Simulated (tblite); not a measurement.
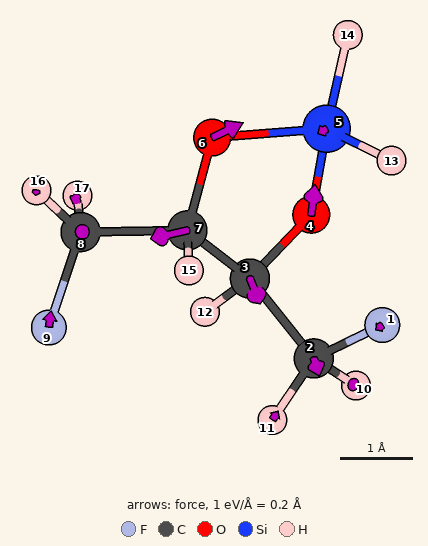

Starting geometry of C4H8F2O2Si with the computed forces as purple arrows. A ball-and-stick model, seen face on.

Method: GFN2-xTB geometry optimisation, gas phase in tblite. 

What follows when this structure is relaxed?

Answer. It isn't relaxed: the largest force vector, on C7, is 4.02 eV/Å. The final displacements have little in common with the starting forces (cosine between the two patterns 0.19). H14 moves most after the best rigid fit: 0.76 Å. Largest moves by element: H 0.76 Å, O 0.47 Å, F 0.47 Å, C 0.21 Å, Si 0.13 Å. Some distances before and after: C3–C7 1.453 → 1.553 Å, O4–Si5 1.718 → 1.643 Å, C2–H10 1.133 → 1.094 Å, O6–C7 1.360 → 1.391 Å. Among the angles between lasting bonds that change: C3–O4–Si5 101.1° → 111.9°, Si5–O6–C7 103.3° → 112.5°, C3–C7–O6 114.3° → 108.1°. Groups turn about Si5–O6 by about 30°, O6–C7 by about 25°, O4–Si5 by about 25°. Over 104 geometry steps the energy falls by 82.2 kJ/mol.
